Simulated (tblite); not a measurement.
## Energy and gradient calculation, with input and output: Si2H4O2F2

Si2H4O2F2, SMILES O[SiH2]O[SiH](F)F, computed with GFN2-xTB, U-SCC (tblite 0.8.0).

The geometry comes from this level: PBE0-D4/def2-TZVP.

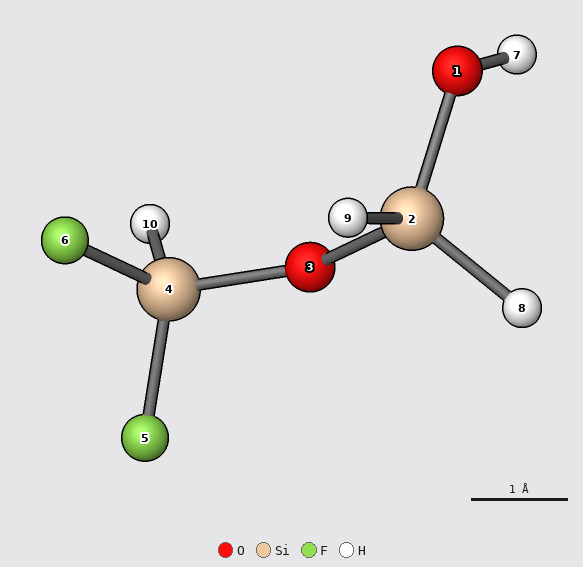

**Figure 1.** The structure as given in the input (ball-and-stick view, seen at a tilt; atoms are numbered from 1 in the order of the input).

### Input file (xtb_job.py)
```python
"""GFN2-xTB energy and gradient"""
import json
import numpy as np
from tblite.interface import Calculator
from tblite.interface import symbols_to_numbers

symbols = list(map(str, np.loadtxt("input.xyz", skiprows=2, usecols=0, dtype=str, ndmin=1)))
numbers = np.array(symbols_to_numbers(symbols))
positions = np.loadtxt("input.xyz", skiprows=2, usecols=(1, 2, 3), ndmin=2) / 0.52917721

calculator = Calculator("GFN2-xTB", numbers, positions, charge=0, uhf=0)
calculator.set("verbosity", 0)
calculator.set("accuracy", 0.1)
calculator.add("spin-polarization", 1.0)
result = calculator.singlepoint()

print(f"E(total): {result.get('energy') * 2625.4996:.8f} kJ/mol")
eps = np.atleast_2d(result.get("orbital-energies")) * 27.211386
occ = np.atleast_2d(result.get("orbital-occupations"))
filled = occ.sum(axis=0) if eps.shape[0] == 1 else occ[0]
homo = np.nonzero(filled > 0.5)[0].max()
print(f"HOMO {eps[0, homo]:.4f} eV")
if homo + 1 < eps.shape[1]:
    print(f"LUMO {eps[0, homo + 1]:.4f} eV, gap {eps[0, homo + 1] - eps[0, homo]:.4f} eV")
mu = result.get("dipole") * 2.541746
print(f"Dipole moment: {np.linalg.norm(mu):.4f} D, components " + " ".join(f"{c:.4f}" for c in mu))
q = result.get("charges")
g = result.get("gradient")
print("atom     charge      dE/dx        dE/dy        dE/dz   (Eh/bohr)")
for i, s in enumerate(symbols):
    print(f"{s:<2}{i + 1:<3} {q[i]:9.4f} {g[i, 0]:12.7f} {g[i, 1]:12.7f} {g[i, 2]:12.7f}")
print(f"gradient norm {np.linalg.norm(g):.6f} Eh/bohr")
out = {k: np.asarray(result.get(k)).tolist() for k in ("energy", "gradient", "charges", "dipole", "orbital-energies", "orbital-occupations")}
out.update(symbols=symbols, positions=(positions * 0.529177210903).tolist())
json.dump(out, open("results.json", "w"))
```

### File input.xyz
```
10

O     -0.890100     1.769900     1.302900
Si    -0.401600     1.309000    -0.186500
O     -0.205000    -0.317700    -0.268300
Si     0.664400    -1.658400    -0.168900
F      0.695800    -2.364300    -1.582400
F      2.161900    -1.313700     0.206700
H     -1.797400     1.605000     1.562200
H     -1.416500     1.649200    -1.210100
H      0.897000     1.972600    -0.411500
H      0.116900    -2.590900     0.819200
```

Launched with:
```bash
python xtb_job.py
```

### Log
```
E(total): -61419.45324461 kJ/mol
HOMO -11.6038 eV
LUMO -4.9874 eV, gap 6.6164 eV
Dipole moment: 2.9813 D, components -2.6956 0.6467 1.0969
atom     charge      dE/dx        dE/dy        dE/dz   (Eh/bohr)
O 1     -0.4659    0.0008564    0.0051723    0.0107417
Si2      0.5852   -0.0025832   -0.0104006    0.0015264
O 3     -0.4237   -0.0033067    0.0033168   -0.0000547
Si4      0.6665    0.0165778    0.0006641   -0.0152601
F 5     -0.2473   -0.0018767    0.0004788    0.0058944
F 6     -0.2489   -0.0056434   -0.0008827    0.0014717
H 7      0.3137   -0.0035805   -0.0005893   -0.0018808
H 8     -0.0768   -0.0044545    0.0053287   -0.0055293
H 9     -0.0612    0.0075360    0.0045379   -0.0041781
H 10    -0.0415   -0.0035252   -0.0076260    0.0072688
gradient norm 0.034310 Eh/bohr
```

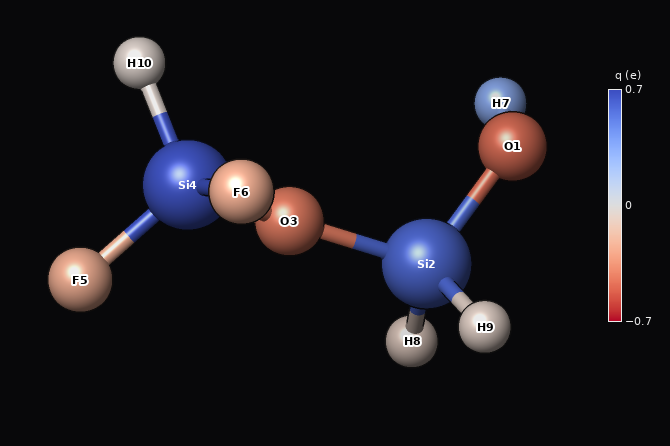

**Figure 2.** Mulliken charges, as the colour of each atom (ball-and-stick view, seen at a tilt; atoms are numbered from 1 in the order of the input). By element: O −0.47 to −0.42, Si +0.59 to +0.67, F −0.25 and H −0.08 to +0.31 e.

### Key numbers

| quantity | value |
| --- | --- |
| outcome | converged |
| total energy | −23.393435 hartree |
| basis functions | 38 |
| largest force | 1.159 eV/Å |
| HOMO | −11.60 eV |
| LUMO | −4.99 eV |
| dipole moment | 2.98 D |
| hardware | 1 thread of Intel Xeon @ 2.50GHz (Skylake/Cascade Lake), 189 GiB of memory available, shared host |
| peak memory | 0.066 GiB |

Timing: the tblite run behind this (10 atoms in its input) took 0.39 s of wall time on one thread of Intel Xeon at 2.5 GHz (Skylake/Cascade Lake). The machine was shared with other jobs.
